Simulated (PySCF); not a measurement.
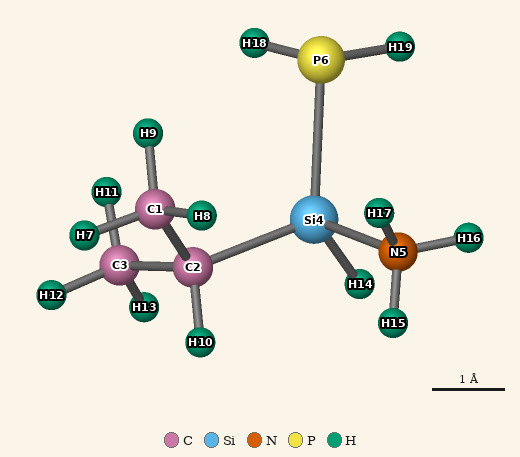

**Figure 1.** The structure as given in the input (ball-and-stick view, seen at a tilt; atoms are numbered from 1 in the order of the input).

Excited-state calculation of C$_{3}$H$_{13}$NPSi (charge +1)

The run: excited-state calculation of C$_{3}$H$_{13}$NPSi, charge +1, SMILES CC(C)[Si@H]([NH3+])P. Method and program: TDDFT wB97X-D/def2-SVPD, vertical, gas phase, core orbitals frozen in the response (PySCF 2.14.0).

The geometry comes from this level: GFN2-xTB. It belongs to a series of runs on one base structure; here: H on Si replaced by iPr.

## Log
```
coarse grid: 15632 points
cycle   1  E = -807.0179429883  dE =  6.107e-01  |g| = 3.385e-01  |ddm| = 5.732e+00
cycle   2  E = -807.0512825082  dE = -3.334e-02  |g| = 2.096e-01  |ddm| = 1.192e+00
cycle   3  E = -807.0637212289  dE = -1.244e-02  |g| = 4.563e-02  |ddm| = 4.998e-01
cycle   4  E = -807.0643032401  dE = -5.820e-04  |g| = 1.339e-02  |ddm| = 1.166e-01
cycle   5  E = -807.0643537186  dE = -5.048e-05  |g| = 4.674e-03  |ddm| = 3.293e-02
cycle   6  E = -807.0643601001  dE = -6.382e-06  |g| = 8.169e-04  |ddm| = 1.040e-02
final grid: 138304 points
cycle   7  E = -807.1655835371  dE = -1.083e-04  |g| = 6.660e-03  |ddm| = 2.138e-01
cycle   8  E = -807.1655880944  dE = -4.557e-06  |g| = 5.724e-03  |ddm| = 3.609e-02
cycle   9  E = -807.1655950453  dE = -6.951e-06  |g| = 5.253e-04  |ddm| = 6.620e-03
cycle  10  E = -807.1655951569  dE = -1.116e-07  |g| = 2.582e-04  |ddm| = 4.093e-03
cycle  11  E = -807.1655951787  dE = -2.180e-08  |g| = 4.894e-05  |ddm| = 8.521e-04
cycle  12  E = -807.1655951801  dE = -1.371e-09  |g| = 1.820e-05  |ddm| = 2.063e-04
cycle  13  E = -807.1655951802  dE = -1.692e-10  |g| = 5.640e-06  |ddm| = 6.127e-05
```

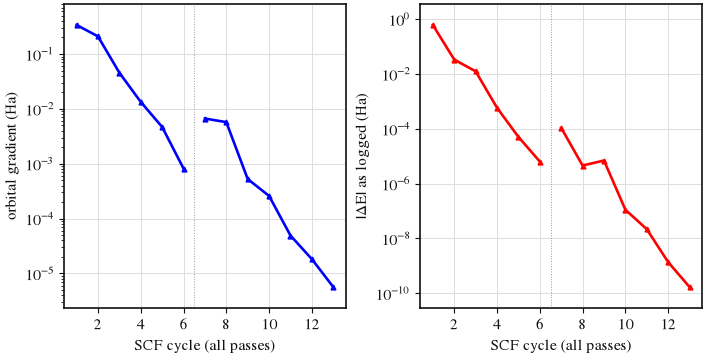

**Figure 2.** Convergence of the self-consistent field: orbital gradient and size of the energy change against the SCF cycle. The dotted line marks the change from a coarse to the final integration grid. The first 6 cycles use a coarse grid, the final grid takes over at cycle 7, and the field converges after 13 cycles in all.

```
converged SCF energy = -807.1655951802

Static polarisability (au): isotropic 92.430, principal 84.847 90.905 101.537

Singlet excitations
state   eV       nm        f      main configurations
  1   6.1476    201.7   0.02786   H->L 0.73, H->L+2 0.11, H->L+1 0.09
  2   6.6843    185.5   0.01712   H-1->L 0.79, H->L+1 0.08
  3   6.9303    178.9   0.19321   H->L+1 0.60, H->L 0.14, H-1->L 0.09
  4   7.3922    167.7   0.05528   H->L+2 0.71, H->L+4 0.11
  5   7.5079    165.1   0.06138   H->L+3 0.78
  6   7.7687    159.6   0.01294   H-1->L+1 0.74, H-1->L+2 0.12
  7   8.0072    154.8   0.00275   H-2->L 0.69
  8   8.1151    152.8   0.00857   H-1->L+2 0.42, H-3->L 0.21, H->L+4 0.14

Triplet excitations (Tamm-Dancoff, eV): 5.3586 5.8730 6.2888
```

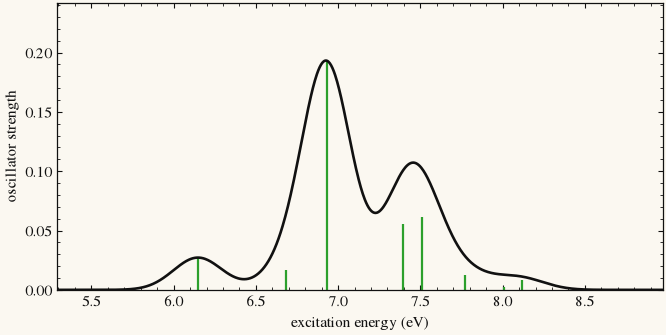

**Figure 3.** Computed excitations as sticks (degenerate states added up, dark ones marked on the axis), with a Gaussian envelope of 0.35 eV full width at half maximum, scaled to the tallest. Of the 8 states the lowest lies at 6.15 eV (f = 0.028); the strongest line is at 6.93 eV, or 179 nm (f = 0.193).

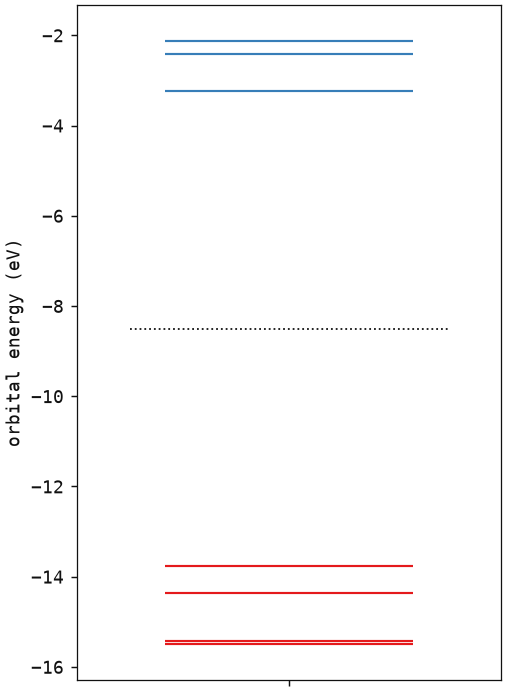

**Figure 4.** Orbital energies near the frontier; the dotted line parts filled from empty levels, and levels within 0.02 eV of each other stand side by side. Highest filled −13.76 eV, lowest empty −3.24 eV, 10.52 eV apart.

This output came from the following input.

## Input file
```
{"job": {"kind": "uv", "xc": "wB97X-D", "basis": "def2-SVPD", "nstates": 8, "ntriplets": 3}, "charge": 1, "multiplicity": 1}
C      0.843041     0.779036    -1.340675
C      1.001593    -0.132462    -0.120129
C      1.931750     0.522151     0.903595
Si    -0.686254    -0.525850     0.687812
N     -1.533416    -1.629156    -0.709428
P     -2.051960     1.231580     0.622687
H      1.822861     1.031203    -1.739103
H      0.277940     0.300152    -2.137590
H      0.346060     1.710527    -1.073136
H      1.483568    -1.059585    -0.449434
H      1.528777     1.474990     1.238788
H      2.905262     0.710145     0.457882
H      2.075555    -0.115131     1.772212
H     -0.588213    -1.583172     1.698692
H     -0.935334    -2.407285    -0.985589
H     -2.423297    -2.018272    -0.401275
H     -1.715810    -1.067722    -1.541348
H     -1.330065     1.997332     1.529094
H     -2.961865     0.790771     1.579484
```

The first line tells a small driver script what to run in PySCF; the rest is the geometry in Å.

Launched with:
```bash
OMP_NUM_THREADS=1 python <driver script> task.json out
```

## Summary

- outcome: converged
- total energy: −807.165595 hartree
- HOMO: −13.76 eV
- LUMO: −3.24 eV
- mean polarisability: 92.43 a.u.
- lowest singlet excitation: 6.15 eV
- hardware: 1 CPU thread, shared host
- wall time: 90 s
- peak memory: 0.98 GiB

Hardware: one thread of Arm Neoverse N1. The machine was shared with other jobs.
